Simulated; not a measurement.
**The puckered GeS monolayer between two gates**

How does the puckered GeS monolayer take up charge from its gate?

Method: plane-wave DFT, PBE-D3(BJ), built-in PAW, in the first sound run; inputs show where later runs differ.

## Step 1: Starting point

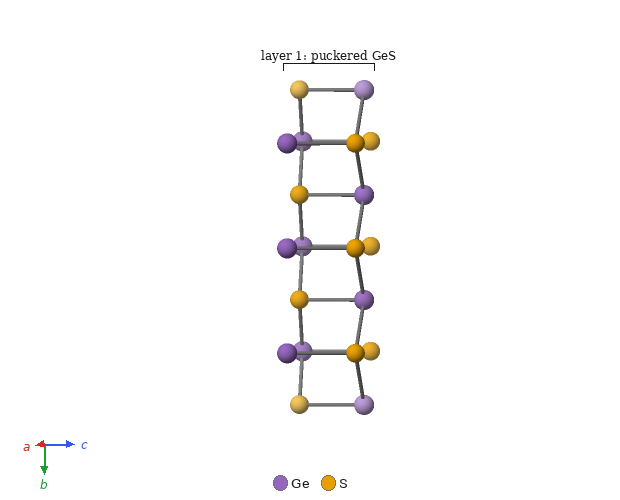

Start, viewed from the side, with the c axis across the page; germanium purple, sulfur orange. 1×2×1 cells are drawn. Some periodic images of atoms are drawn too.

The cell holds 4 atoms: 2 Ge and 2 S. Cell: a = 4.470 Å, b = 3.670 Å, c = 35.840 Å, α = 90.0°, β = 90.0°, γ = 90.0°. Vacuum lies along c.

## Step 2: Relaxing the slab

The starting cell is a guess, so the in-plane lattice and the atoms are relaxed first, with the slab cut off from its images along the normal.

input.yaml reads:

```yaml
crystal:
  lattice:
    - [4.47, 0.0, 0.0]
    - [0.0, 3.67, 0.0]
    - [0.0, 0.0, 35.8400000019]
  atoms:
    - { symbol: Ge, position: [0.06, 0.0, 0.4659598214] }
    - { symbol: S, position: [0.44, 0.5, 0.46875] }
    - { symbol: S, position: [0.94, 0.0, 0.53125] }
    - { symbol: Ge, position: [0.56, 0.5, 0.5340401786] }
  periodic: [true, true, false]
kpoints:
  mp_grid: { grid: [8, 8, 1] }
hamiltonian:
  xc: pbe
  dispersion: d3bj
scf:
  occupations: { method: fermi_dirac, width: 0.05 }
  convergence: { dr2_threshold: 1.0e-09 }
relax:
  f_tol: 0.004
  max_steps: 90
  cell: {}
output:
  write_potential: true
  write_density: true
  volumetric_format: npy
```

Launch:

```
dft run input.yaml --threads 4 --pin off --max-ram 8192MiB --backend cpu --events-out ev --progress --plain --runs-dir out
```

Numbers of over 12 decimals in the logs are rounded to 6 here.

The program printed:

```text
Warning: relax.cell: scf.convergence.dr2_threshold = 1e-9 eV is looser than the 2.58475408558e-10 eV advised for a relaxation that steers and ends on the stress (1e-10 eV for each atom of the cell: 4, times the square of relax.cell.stress_2d_tol = 0.05 N/m over 12.4 Å (the atoms' height at the walk's start and 5 Å past either face), 4.019e-2 GPa, over a crystal's default 0.05). What an SCF threshold leaves in a stress goes as its square root, and in the free energy as the threshold itself, and one threshold admits the most on a small cell: [figures from the program's tests cut] Set scf.convergence.dr2_threshold to 2.58475408558e-10 eV or tighter. [rest of the remark cut]
Engine: dft, x86_64-unknown-linux-gnu
Pseudopotentials: kind: paw
Pseudopotential: Ge, paw, valence charge 14, recommended cutoff 420 eV (normal), Ge.paw
Pseudopotential: S, paw, valence charge 6, recommended cutoff 420 eV (normal), S.paw
Functional definition: PBE
  parameter kappa = 0.804
  parameter beta = 0.066725
  exchange = pbe_x(kappa = kappa, mu = beta*pi^2/3)
  correlation = pbe_c(beta = beta)
Crystal: 4 atoms, lattice volume = 587.952 Å³
Basis set: ecut = 420 eV, 11525 PW (Γ), exchange–correlation on 60×50×480 points (8 copies of the dense FFT grid, shifted against one another)
Bands: 24, of which v1, the nominal top of the filled ones, is band 20 counted from 1 (19 counted from 0)
Symmetry: 4 space group operations
Space group: Pmn21 (ITA 31), of the structure as read, at distance tolerance 8.4e-5 Å
k-points: 25 of 64 (time reversal used)
Non-local potential: Ge, projectors of the file, l = 0: 2, l = 1: 2, l = 2: 3, l = 3: 1
Non-local potential: S, projectors of the file, l = 0: 2, l = 1: 2, l = 2: 2
PAW form: soft (Blöchl's): semilocal exchange-correlation on the pseudo side does not see the compensation charge
PAW one-centre angular grid: Ge, 590 points (default); XC on 64 Gauss nodes
PAW one-centre angular grid: S, 110 points (default); XC on 64 Gauss nodes
Initial density: superposition of atomic densities (neutral atoms: chi_scale 0, normalization atom), corrected by the library's trained network
Initial wavefunctions: pseudopotential atomic-orbital guess
Functional: x = pbe(κ = 0.804, μ = 0.219515), c = pbe(β = 0.066725)
SCF iter   1: F=—  HF=-10395.873978 eV  |F-HF|=—  |Δ(HF+E_count)|=         —  Δρ=9.43e-4  dr2=8.65e-3  ethr=1.77e-3  ⟨swp⟩=9.6  Hψ=3343  notcnv=0
preconditioner: auto → Resta (q_TF=auto, 1.743 Å⁻¹)  ε∞=1.6  [insulator: Δε(μ)=1.526 eV  Ē_g=8.571 eV  σ=0.050 eV  W_gap=1.00  n_scr=46 (ndim 8)  ℏωp=6.8 eV  f_vac=0.811  D(μ)=0.00/eV (n_scr^D=0)  ε∞_Penn≈1.6  vacuum switching on, ρ_ref=5.3e-3 e/Å³]
SCF iter   2: F=—  HF=-10395.872814 eV  |F-HF|=—  |Δ(HF+E_count)|=   1.16e-3  Δρ=4.00e-4  dr2=1.17e-3  ethr=2.16e-5  ⟨swp⟩=3.3  Hψ=1656  notcnv=0
SCF iter   3: F=—  HF=-10395.873221 eV  |F-HF|=—  |Δ(HF+E_count)|=   4.08e-4  Δρ=1.53e-4  dr2=2.20e-4  ethr=2.93e-6  ⟨swp⟩=2.3  Hψ=1124  notcnv=0
SCF iter   4: F=—  HF=-10395.873247 eV  |F-HF|=—  |Δ(HF+E_count)|=   2.59e-5  Δρ=5.38e-5  dr2=3.04e-5  ethr=5.49e-7  ⟨swp⟩=3.1  Hψ=1265  notcnv=0
SCF iter   5: F=—  HF=-10395.873243 eV  |F-HF|=—  |Δ(HF+E_count)|=   4.57e-6  Δρ=1.48e-5  dr2=1.56e-6  ethr=7.59e-8  ⟨swp⟩=2.4  Hψ=870  notcnv=0
SCF iter   6: F=—  HF=-10395.873192 eV  |F-HF|=—  |Δ(HF+E_count)|=   5.12e-5  Δρ=6.49e-6  dr2=1.76e-7  ethr=3.91e-9  ⟨swp⟩=3.0  Hψ=1236  notcnv=0
SCF iter   7: F=—  HF=-10395.873192 eV  |F-HF|=—  |Δ(HF+E_count)|=   4.04e-7  Δρ=1.24e-6  dr2=1.46e-8  ethr=4.39e-10  ⟨swp⟩=2.8  Hψ=1208  notcnv=0
SCF iter   8: F=-10395.873192 eV  HF=-10395.873192 eV  |F-HF|=2.58e-9  |Δ(HF+E_count)|=   4.37e-8  Δρ=3.52e-7  dr2=7.95e-10  ethr=2.50e-12  ⟨swp⟩=9.5  Hψ=5109  notcnv=0
SCF 1 converged in 8 iterations: F = -10395.873192 eV  dr2 = 7.95e-10
  greatest PAW one-centre occupation: 0.998 electrons in one spin orbital (limit 2), on the Ge atom at site 0 (counted from 0), in its partial waves of l = 2
relax step   1: F+E_penalty+E_count = -10395.87319202 eV  Δ(F+E_penalty+E_count) = +0.000e0 eV  max|allowed force component| = 1.412e-1 eV/Å  Δτ_max = 0.0000 Å  P = -1.106 N/m  Ω = 587.952 Å³  fix = [c, alpha, beta]  reactions: c +0.000 N/m  (8 SCF iters, accepted)
Crystal: 4 atoms, lattice volume = 577.921 Å³
Basis set: ecut = 420 eV, 11309 PW (Γ), exchange–correlation on 60×50×480 points (8 copies of the dense FFT grid, shifted against one another)
Initial density: handed on by an earlier stage of this run
Initial wavefunctions: those handed on with the density
iter 1 solved again at ethr=1.04e-5 eV; its pass at ethr=3.10e-3 eV (dr2=4.18e-3 eV) is discarded
SCF iter   1: F=—  HF=-10395.896736 eV  |F-HF|=—  |Δ(HF+E_count)|=         —  Δρ=9.47e-4  dr2=4.30e-3  ethr=1.04e-5  ⟨swp⟩=2.5  Hψ=4295  notcnv=0
preconditioner: auto → Resta (q_TF=auto, 1.748 Å⁻¹)  ε∞=1.6  [insulator: Δε(μ)=1.552 eV  Ē_g=8.630 eV  σ=0.050 eV  W_gap=1.00  n_scr=46 (ndim 8)  ℏωp=6.9 eV  f_vac=0.811  D(μ)=0.00/eV (n_scr^D=0)  ε∞_Penn≈1.6  vacuum switching on, ρ_ref=5.4e-3 e/Å³]
SCF iter   2: F=—  HF=-10395.896143 eV  |F-HF|=—  |Δ(HF+E_count)|=   5.94e-4  Δρ=5.14e-4  dr2=8.59e-4  ethr=1.04e-5  ⟨swp⟩=2.0  Hψ=771  notcnv=0
SCF iter   3: F=—  HF=-10395.896161 eV  |F-HF|=—  |Δ(HF+E_count)|=   1.87e-5  Δρ=1.33e-4  dr2=1.40e-4  ethr=2.15e-6  ⟨swp⟩=2.5  Hψ=832  notcnv=0
SCF iter   4: F=—  HF=-10395.896149 eV  |F-HF|=—  |Δ(HF+E_count)|=   1.22e-5  Δρ=3.27e-5  dr2=4.60e-6  ethr=3.49e-7  ⟨swp⟩=2.9  Hψ=956  notcnv=0
SCF iter   5: F=—  HF=-10395.896169 eV  |F-HF|=—  |Δ(HF+E_count)|=   1.95e-5  Δρ=1.03e-5  dr2=7.27e-7  ethr=1.15e-8  ⟨swp⟩=3.0  Hψ=1204  notcnv=0
SCF iter   6: F=—  HF=-10395.896116 eV  |F-HF|=—  |Δ(HF+E_count)|=   5.23e-5  Δρ=3.20e-6  dr2=4.33e-8  ethr=1.82e-9  ⟨swp⟩=3.0  Hψ=1209  notcnv=0
SCF iter   7: F=—  HF=-10395.896116 eV  |F-HF|=—  |Δ(HF+E_count)|=   1.14e-7  Δρ=7.30e-7  dr2=2.43e-9  ethr=1.08e-10  ⟨swp⟩=3.1  Hψ=1245  notcnv=0
SCF iter   8: F=-10395.896116 eV  HF=-10395.896116 eV  |F-HF|=2.50e-9  |Δ(HF+E_count)|=   2.37e-8  Δρ=1.79e-7  dr2=1.51e-10  ethr=2.50e-12  ⟨swp⟩=10.8  Hψ=4316  notcnv=0
SCF 2 converged in 8 iterations: F = -10395.896116 eV  dr2 = 1.51e-10
  greatest PAW one-centre occupation: 0.998 electrons in one spin orbital (limit 2), on the Ge atom at site 3 (counted from 0), in its partial waves of l = 2
[...]
SCF iter   2: F=—  HF=-10395.904089 eV  |F-HF|=—  |Δ(HF+E_count)|=   1.90e-4  Δρ=3.21e-4  dr2=3.77e-4  ethr=4.17e-6  ⟨swp⟩=2.0  Hψ=764  notcnv=0
SCF iter   3: F=—  HF=-10395.904129 eV  |F-HF|=—  |Δ(HF+E_count)|=   4.02e-5  Δρ=7.51e-5  dr2=7.79e-5  ethr=9.43e-7  ⟨swp⟩=2.1  Hψ=856  notcnv=0
SCF iter   4: F=—  HF=-10395.904188 eV  |F-HF|=—  |Δ(HF+E_count)|=   5.90e-5  Δρ=2.54e-5  dr2=3.14e-6  ethr=1.95e-7  ⟨swp⟩=3.1  Hψ=988  notcnv=0
SCF iter   5: F=—  HF=-10395.904138 eV  |F-HF|=—  |Δ(HF+E_count)|=   5.05e-5  Δρ=7.24e-6  dr2=5.33e-7  ethr=7.85e-9  ⟨swp⟩=3.4  Hψ=1267  notcnv=0
SCF iter   6: F=—  HF=-10395.904138 eV  |F-HF|=—  |Δ(HF+E_count)|=   2.65e-8  Δρ=1.86e-6  dr2=2.14e-8  ethr=1.33e-9  ⟨swp⟩=2.8  Hψ=1179  notcnv=0
SCF iter   7: F=—  HF=-10395.904138 eV  |F-HF|=—  |Δ(HF+E_count)|=   4.08e-8  Δρ=6.33e-7  dr2=1.60e-9  ethr=5.34e-11  ⟨swp⟩=3.5  Hψ=1203  notcnv=0
SCF iter   8: F=-10395.904138 eV  HF=-10395.904138 eV  |F-HF|=7.22e-10  |Δ(HF+E_count)|=   1.14e-8  Δρ=1.28e-7  dr2=7.90e-11  ethr=2.50e-12  ⟨swp⟩=10.5  Hψ=4155  notcnv=0
SCF 3 converged in 8 iterations: F = -10395.904138 eV  dr2 = 7.90e-11
relax step   3: F+E_penalty+E_count = -10395.90413770 eV  Δ(F+E_penalty+E_count) = -8.021e-3 eV  max|allowed force component| = 3.564e-2 eV/Å  Δτ_max = 0.0260 Å  P = +0.122 N/m  Ω = 568.453 Å³  energy of the carried Pulay correction = +3.324e-4 eV  fix = [c, alpha, beta]  reactions: c +0.000 N/m  (8 SCF iters, accepted)
[...]
relax step   4: F+E_penalty+E_count = -10395.90455303 eV  Δ(F+E_penalty+E_count) = -4.153e-4 eV  max|allowed force component| = 2.876e-2 eV/Å  Δτ_max = 0.0103 Å  P = +0.005 N/m  Ω = 567.984 Å³  energy of the carried Pulay correction = +3.405e-4 eV  fix = [c, alpha, beta]  reactions: c +0.000 N/m  (7 SCF iters, accepted)
[...]
relax step   5: F+E_penalty+E_count = -10395.90544607 eV  Δ(F+E_penalty+E_count) = -8.930e-4 eV  max|allowed force component| = 1.029e-2 eV/Å  Δτ_max = 0.0073 Å  P = -0.017 N/m  Ω = 567.681 Å³  energy of the carried Pulay correction = +3.458e-4 eV  fix = [c, alpha, beta]  reactions: c +0.000 N/m  (6 SCF iters, accepted)
[...]
relax step   6: F+E_penalty+E_count = -10395.90571216 eV  Δ(F+E_penalty+E_count) = -2.661e-4 eV  max|allowed force component| = 5.411e-3 eV/Å  Δτ_max = 0.0093 Å  P = +0.031 N/m  Ω = 566.090 Å³  energy of the carried Pulay correction = +3.734e-4 eV  fix = [c, alpha, beta]  reactions: c +0.000 N/m  (7 SCF iters, accepted)
[...]
relax step   7: F+E_penalty+E_count = -10395.90580869 eV  Δ(F+E_penalty+E_count) = -9.653e-5 eV  max|allowed force component| = 3.470e-3 eV/Å  Δτ_max = 0.0020 Å  P = +0.011 N/m  Ω = 565.976 Å³  energy of the carried Pulay correction = +3.754e-4 eV  fix = [c, alpha, beta]  reactions: c +0.000 N/m  (6 SCF iters, accepted)
Initial wavefunctions: pseudopotential atomic-orbital guess (no wavefunctions were taken with the density)
iter 1 solved again at ethr=3.69e-7 eV; its pass at ethr=3.10e-3 eV (dr2=1.48e-4 eV) is discarded
SCF iter   1: F=—  HF=-10395.902601 eV  |F-HF|=—  |Δ(HF+E_count)|=         —  Δρ=6.84e-5  dr2=7.11e-7  ethr=3.69e-7  ⟨swp⟩=4.9  Hψ=5673  notcnv=0
preconditioner: auto → Resta (q_TF=auto, 1.754 Å⁻¹)  ε∞=1.6  [insulator: Δε(μ)=1.592 eV  Ē_g=8.666 eV  σ=0.050 eV  W_gap=1.00  n_scr=52 (ndim 8)  ℏωp=7.0 eV  f_vac=0.812  D(μ)=0.00/eV (n_scr^D=0)  ε∞_Penn≈1.6  vacuum switching on, ρ_ref=5.4e-3 e/Å³]
SCF iter   2: F=—  HF=-10395.904340 eV  |F-HF|=—  |Δ(HF+E_count)|=   1.74e-3  Δρ=3.45e-5  dr2=2.26e-7  ethr=1.78e-9  ⟨swp⟩=4.0  Hψ=1476  notcnv=0
SCF iter   3: F=—  HF=-10395.905319 eV  |F-HF|=—  |Δ(HF+E_count)|=   9.79e-4  Δρ=7.10e-6  dr2=3.66e-8  ethr=5.66e-10  ⟨swp⟩=3.1  Hψ=982  notcnv=0
SCF iter   4: F=—  HF=-10395.905421 eV  |F-HF|=—  |Δ(HF+E_count)|=   1.01e-4  Δρ=1.07e-6  dr2=2.44e-9  ethr=9.14e-11  ⟨swp⟩=4.2  Hψ=1449  notcnv=0
SCF iter   5: F=-10395.905427 eV  HF=-10395.905427 eV  |F-HF|=1.11e-7  |Δ(HF+E_count)|=   6.28e-6  Δρ=1.45e-7  dr2=1.77e-10  ethr=2.50e-12  ⟨swp⟩=14.6  Hψ=4730  notcnv=0
SCF 8 converged in 5 iterations: F = -10395.905427 eV  dr2 = 1.77e-10
relax step   8: F+E_penalty+E_count = -10395.90542695 eV  Δ(F+E_penalty+E_count) = +3.817e-4 eV  max|allowed force component| = 3.493e-3 eV/Å  Δτ_max = 0.0000 Å  P = +0.011 N/m  Ω = 565.976 Å³  fix = [c, alpha, beta]  reactions: c +0.000 N/m  stress off target by 1.68e-2 N/m on what of the cell is left free  SCF on the basis re-selected at this cell (its energy is not comparable with the rows above)  (5 SCF iters)
basis re-selected at this cell: Δ(F+E_penalty+E_count) = +3.817e-4 eV, ΔP = +0.001 N/m vs the last step (what re-selecting the basis moved, of the pressure what is left beyond the Pulay correction that the steps carried, after the strain that the cell walked since its last selection, with what the two solves' SCF thresholds leave and, on support functions, any second-order correction that the steps lacked; it is no m [...]
WARN: The input density's exchange-correlation potential varies sharply where the density is thin. Do not read a vacuum level from v_tot or v_xc, or from such a field of the output density. On a cell that repeats whose density bears no net charge and no dipole along the vacuum's axis use v_es (v_loc + v_h of the components); under efield.dipole_correction with no amplitude use v_es + v_field, which holds any external [...]
SCF converged after 5 iterations
Free energy (F): -10395.905427 eV
Harris-Foulkes:  -10395.905427 eV  (|F-HF|=1.11e-7)
Internal energy: -10395.905427 eV  (E = F + TS)
E sigma→0 (E₀):  -10395.905427 eV
Entropy (-TS):   -0.000000 eV (-0.000 meV/atom)
Fermi energy:    -4.077234 eV
--- Per-component energies (eV) ---
  E_band       = -789.001998
  E_kinetic    = 431.093934
  E_local      = -73595.955764  (includes V_loc(G=0)·N_el)
  E_nonlocal   = 885.474325
  E_hartree    = 36204.538455
  E_xc         = -343.928158
  E_vxc        = -301.556496  (∫ρ·V_xc dr)
  E_paw        = -5230.252515  (= ΣΔE_a)
  E_vpaw       = -617.136851  (= ΣTr[D̂ρ^β])
  E_aug_tail   = 0.000596  (compensation charges beyond the density's cutoff)
  E_ewald      = 31254.005133
  E_disp       = -0.881434  (pairwise vdW)
  E_smearing   = -0.000000  (= −TS)
  E_closure    = 0.000000  (closes the sum)
  Σ components = -10395.905427   (vs F -10395.905427, Δ=0.00e0)
--- Forces (eV/Å), atoms counted from 1 ---
  atom   1  Ge     0.00138759    -0.00000000    -0.00302412
  atom   2  S     -0.00138779     0.00000000    -0.00349331
  atom   3  S     -0.00138779     0.00000000     0.00349331
  atom   4  Ge     0.00138759    -0.00000000     0.00302412
  max |Σ_I F_I| component: 4.00e-7 eV/Å
--- 2D stress c σ (N/m, compression-positive) ---
        0.005821      -0.000000       0.000000
       -0.000000       0.016800       0.000000
        0.000000       0.000000       0.000000
  P = ½ c Tr σ = 0.0113 N/m
--- Band table (eV; the first three rows and the last of 25) ---
  k-point 0: bands = [... 16 lower, -7.9808, -6.5980, -6.5377, -5.0045, -3.2015, -1.9760, -1.2692, -0.5674]
  k-point 1: bands = [... 16 lower, -8.0659, -6.8150, -6.2592, -5.0921, -3.0750, -1.5804, -1.3918, -0.8055]
  k-point 2: bands = [... 16 lower, -7.8533, -6.8879, -5.9232, -5.3877, -2.6840, -2.6543, -1.4803, -1.1827]
  k-point 24: bands = [... 16 lower, -8.6018, -8.6018, -6.2917, -6.2917, -1.3132, -1.3132, 0.0128, 0.0128]
  the weakly bound empty levels are not read free of the cell's end (no_gap_told)
--- Relaxed structure (7 steps of the walk, 7 accepted, 1 SCFs on fresh bases) ---
  F+E_penalty+E_count = -10395.90542695 eV   max|allowed force component| = 3.493e-3 eV/Å   (the final SCF, on the basis selected at the relaxed cell)
  cell:  # Å, volume = 565.9758 Å³
    - [4.284296, 0.0, 0.0]
    - [0.0, 3.685958, 0.0]
    - [0.0, 0.0, 35.8400000019]
  atoms:
    - { symbol: Ge, position: [0.057842, 0, 0.464334] }
    - { symbol: S, position: [0.442158, 0.500000, 0.469934] }
    - { symbol: S, position: [0.942158, 0, 0.530066] }
    - { symbol: Ge, position: [0.557842, 0.500000, 0.535666] }
```

Run time: 2.7 min. Hardware: 4 threads of Intel Xeon at 2.50GHz (Skylake/Cascade Lake), shared host; peak memory 0.94 GiB.

The steps of the relaxation:

| step | energy less that of the first step (eV) | largest force component (eV/Å) | volume (Å³) |
| --- | --- | --- | --- |
| 1 | 0.0000 | 0.1412 | 587.95 |
| 2 | -0.0229 | 0.0981 | 577.92 |
| 3 | -0.0309 | 0.0356 | 568.45 |
| 4 | -0.0314 | 0.0288 | 567.98 |
| 5 | -0.0323 | 0.0103 | 567.68 |
| 6 | -0.0325 | 0.0054 | 566.09 |
| 7 | -0.0326 | 0.0035 | 565.98 |
| 8* | -0.0322 | 0.0035 | 565.98 |

Relaxation steps marked * repeat the geometry before them on a plane-wave basis chosen anew for their cell, so energy and pressure can jump there.

Forces are held to the 4 operations that the run works with; a distortion that breaks them can't arise in this run.

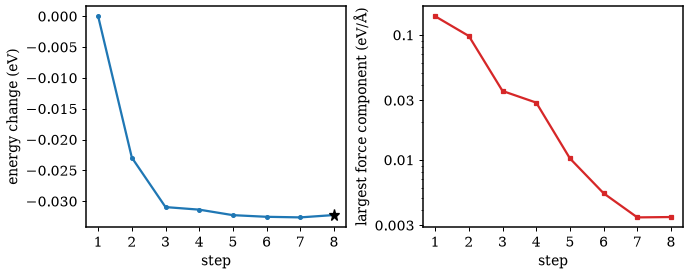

Energy and largest force along the relaxation. Stars mark steps on a basis chosen anew.

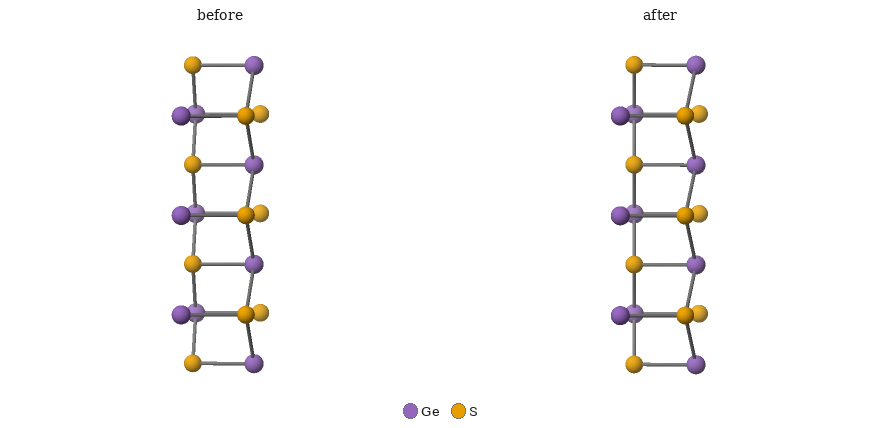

The structure before and after the relaxation, drawn at the same scale.

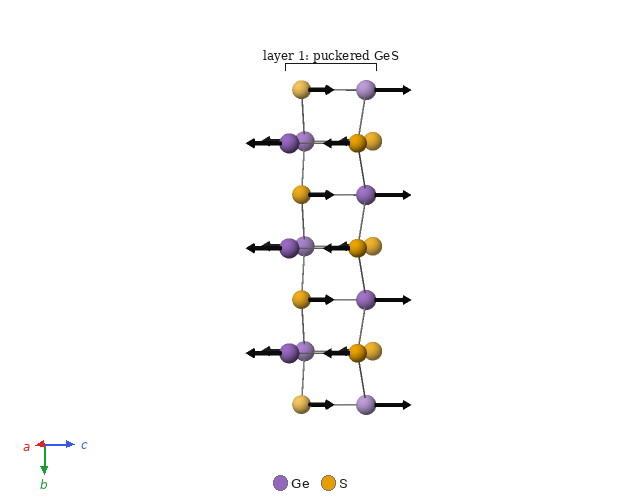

Displacements in the relaxation, exaggerated, measured against the changing cell; the longest in the cell stands for 0.06 Å. 1×2×1 cells are drawn. Some periodic images of atoms are drawn too.

| cell as run | before | after | change |
| --- | --- | --- | --- |
| a (Å) | 4.470 | 4.284 | -4.2 % |
| b (Å) | 3.670 | 3.686 | +0.4 % |

The atoms that moved most (Å, along periodic axes as changes of fractional coordinates times the final cell, across vacuum about the mean position):

| atom | dx | dy | dz | length |
| --- | --- | --- | --- | --- |
| Ge1 | -0.009 | 0.000 | -0.058 | 0.059 |
| Ge4 | -0.009 | 0.000 | 0.058 | 0.059 |
| S2 | 0.009 | 0.000 | 0.042 | 0.043 |
| S3 | 0.009 | 0.000 | -0.042 | 0.043 |

Final coordinates:

```cif
data_structure
_symmetry_space_group_name_H-M 'P 1'
_symmetry_Int_Tables_number 1
_cell_length_a 4.2843
_cell_length_b 3.6860
_cell_length_c 35.8400
_cell_angle_alpha 90.000
_cell_angle_beta 90.000
_cell_angle_gamma 90.000
_cell_volume 565.98
loop_
_atom_site_label
_atom_site_type_symbol
_atom_site_fract_x
_atom_site_fract_y
_atom_site_fract_z
_atom_site_occupancy
Ge1 Ge 0.05784 0.00000 0.46433 1
S2 S 0.44216 0.50000 0.46993 1
S3 S 0.94216 0.00000 0.53007 1
Ge4 Ge 0.55784 0.50000 0.53567 1
```

The lattice constant a goes from 4.470 to 4.284 Å.

(Continued in part 2 of 4.)

[Logs are printed without paths, hosts, clocks, repeated set-up lines and the standing remarks that a program may print on its own settings, such as how far it seeks lower states.]

[Hosts, paths, dates, database ids (printed as entryN), source tags and the programs' standing remarks are cut or masked in the printed files.]

[Maps of the electrostatic potential energy from the program leave out the sawtooth potential of an applied field or a dipole correction, so their vacuum need not be flat; planar profiles and work functions include it.]
